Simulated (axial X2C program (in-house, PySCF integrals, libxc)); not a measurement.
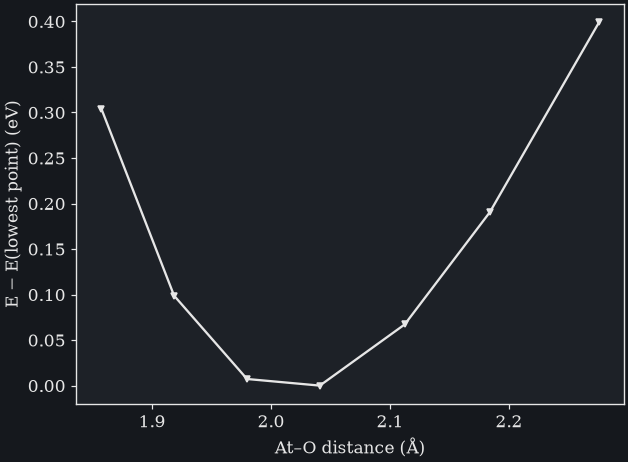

**Figure 1.** Energy at 7 bond lengths, for one set of occupations held fixed; the line joins the points. A polynomial of degree 5 through 7 points gives rₑ = 2.016 Å, ωₑ = 581.3 cm⁻¹, ωₑxₑ = 3.3 cm⁻¹ and Bₑ = 0.2791 cm⁻¹. The minimum lies 1.48 eV below At⁻ + O, each computed as one determinant at the same level.

## Relativistic diatomic calculation, with input and output: AtO⁻

AtO⁻, single determinant with M_S = 0 and |Λ| = 0. Computed at this level: PBE0, spin-free X2C-1e, At dyall-acv3z, O dyall-av3z (cores contracted) (axial X2C program (in-house, PySCF integrals, libxc)).

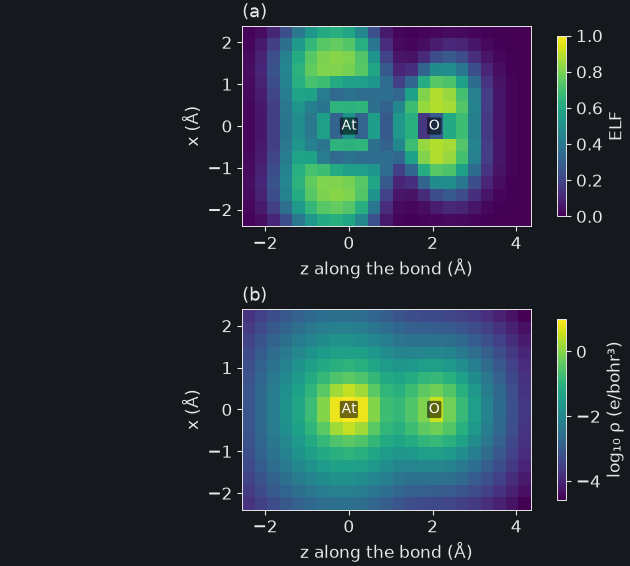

**Figure 2.** (a) electron localisation function; (b) electron density on a logarithmic scale, in a plane that holds the axis, at 2.04 Å, on points 0.3 Å apart (one half computed, the other mirrored); the structure near the nuclei is finer than these points.

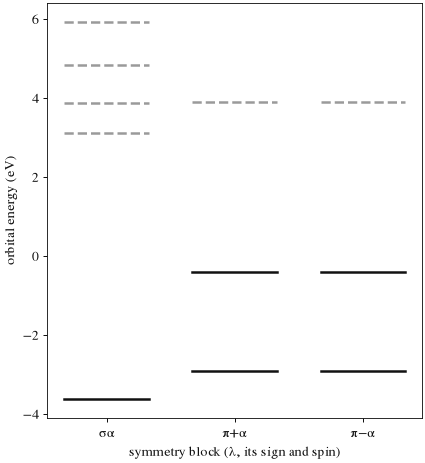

**Figure 3.** Orbital energies near the frontier at 2.04 Å, filled (solid) and empty (dashed); a label such as π−α means λ = −1 and α spin, and the β levels equal the α ones. The highest filled orbital (π+α; 54 % O p, 34 % At p) lies at −0.41 eV, the lowest empty one (σα; 62 % At p, 18 % At s) at 3.10 eV.

Input and output of the run follow.

## Input
```
{"zs": [85, 8], "q": -1, "bas": ["dyall-acv3z", "dyall-av3z"], "levels": ["PBE0", "HF", "B3LYP"], "cc": true, "r0": 2.1, "thr": -1.0, "nmax": 90, "npts": 10, "nst": 2, "ntry": 6}
```

The line is the task of a batch: nuclear charges, charge, bases, the levels to run, a first guess of the distance and further settings. This report covers PBE0 without spin-orbit coupling. The log is that of the reference distance 2.041 Å, started from orbitals converged before.

Launched within a batch (the task file carries these settings):
```bash
python <driver script> task.json out
```

## The program's output
```
spin-free X2C-1e  PBE0
basis functions 218  fitting functions 1190  grid points 5075
iter        total energy     max residual
   1     -22948.907093213     9.68e-06
   2     -22948.907093199     2.89e-05
   3     -22948.907093215     1.64e-06
   4     -22948.907093215     4.51e-07
converged
one-electron -31696.39629099  Coulomb 9000.84539499  exact exchange -105.77260352  xc functional -323.88957282  nuclear repulsion 176.30597914
```

## The points of the curve

```
R (Å)    E (hartree)  dipole (D; origin at the first atom, positive when the second is positive)  highest filled (eV)  lowest empty (eV)
1.857  −22948.895911                                                                       −4.48                −0.13               3.30
1.919  −22948.903464                                                                       −4.87                −0.22               3.24
1.980  −22948.906826                                                                       −5.22                −0.32               3.18
2.041  −22948.907093                                                                       −5.53                −0.41               3.10
2.112  −22948.904622                                                                       −5.84                −0.53               2.98
2.184  −22948.900095                                                                       −6.11                −0.64               2.83
2.276  −22948.892431                                                                       −6.39                −0.80               2.59
```

## Key numbers

```tsv
quantity	value
outcome	converged
bond length rₑ	2.016 Å
ωₑ	581.3 cm⁻¹
energy at the minimum	−22948.90730 hartree
depth below the fragments	1.48 eV
hardware	1 CPU thread, shared host
wall time	6.4 s
```

## Remarks

Limits: 7 of the 10 points asked for were kept.
